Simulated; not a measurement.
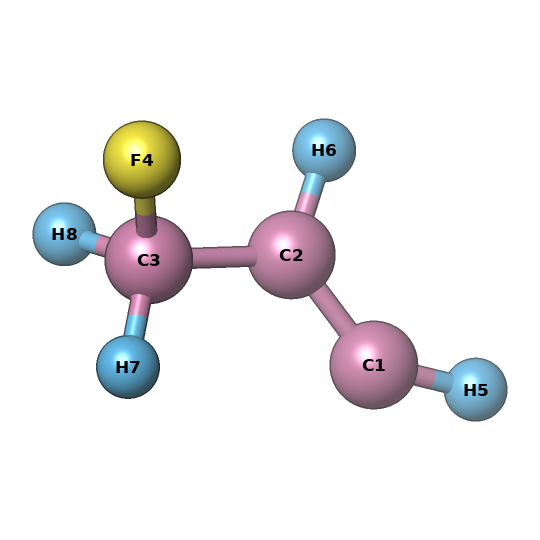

The picture comes from a calculation with the program.

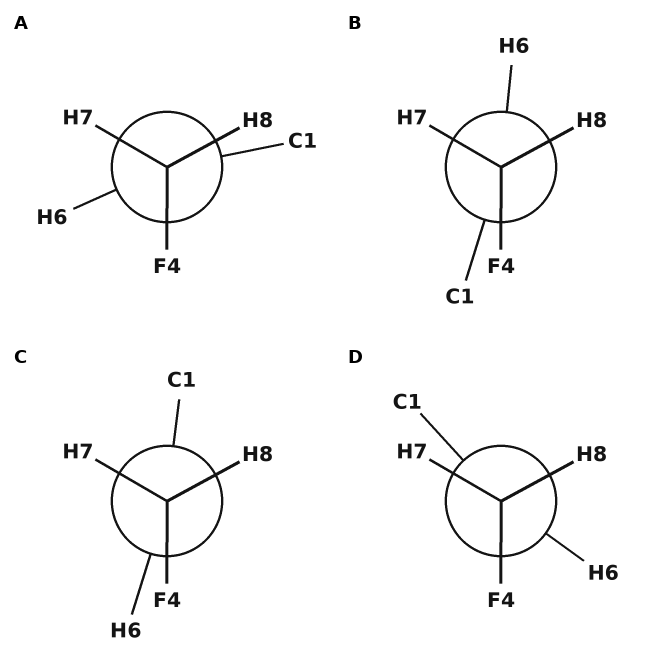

Atoms fade into the background with distance from the viewer. Bonds that would overlap in a projection are set slightly apart. The species is neutral and a spin doublet. Geometry: relaxed with PBE0-D4/def2-TZVP with one coordinate held away from its value at the minimum.

> Which Newman projection shows the view along C3–C2, with C3 in front?

D. The torsion angle F4–C3–C2–C1 is 127°, anticlinal.

Time and hardware: the run behind this (8 atoms in its input) took 4.9 s (wall time) on 4 threads (processor not recorded). The program was a development build.
